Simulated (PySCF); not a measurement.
## Electronic structure of CuP (triplet) in real space

```xyz
2

Cu    0.0000    0.0000   -0.7131
P     0.0000    0.0000    1.4489
```

Level of theory: PySCF 2.14.0, PBE0/def2-TZVPP, non-relativistic Hamiltonian with scalar-relativistic core potentials where named, at a bond length of 2.162 Å.

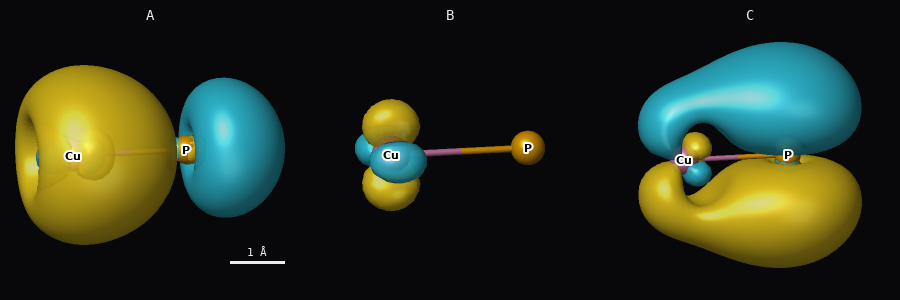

Figure 1. Three frontier β-spin orbitals, each drawn at the value that holds 80 % of its norm (yellow and cyan are the two phases), in no order; of a degenerate pair one member is drawn.

Q: Label each orbital by symmetry, say whether it is occupied, and order them by energy.

A: Orbital B: δ, occupied in this spin, −8.38 eV; almost wholly on Cu.
Orbital A: σ, occupied in this spin, −6.34 eV; shared between the atoms (Cu 50 %, P 50 %).
Orbital C: π, empty in this spin, −2.48 eV; mainly on P (85 %).

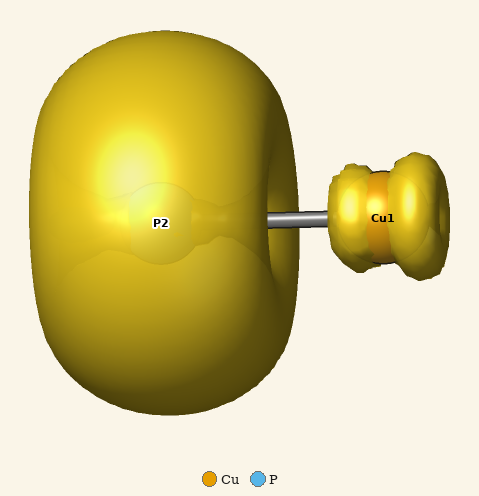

Figure 2. Isosurfaces of the spin density at +0.02 (yellow) and −0.02 e/Å³ (cyan), seen from one side.

Q: Where is the unpaired spin?

A: The unpaired spin (2 electrons) lies mostly on P2 (about 1.8) and Cu1 (about 0.2), in electrons by Hirshfeld's partition.

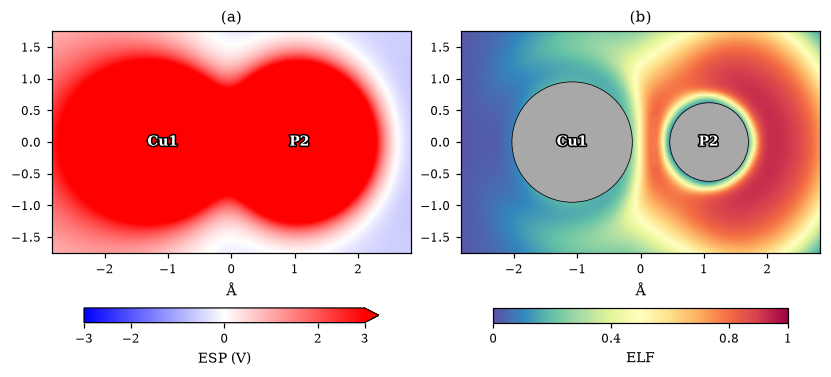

Figure 3. (a) electrostatic potential; (b) ELF on a plane that holds the molecular axis. Grey discs cover the atomic cores in the ELF map.

Q: What does the map show?

A: Atoms in the plane: Cu and P.
Cu–P (2.16 Å): the ELF peaks at about 0.80 in the valence shell of P, 0.9 Å from its nucleus, and is about 0.55 at the midpoint.
Outside the dense part of the molecule the potential is most negative (−0.6 V) near P2.
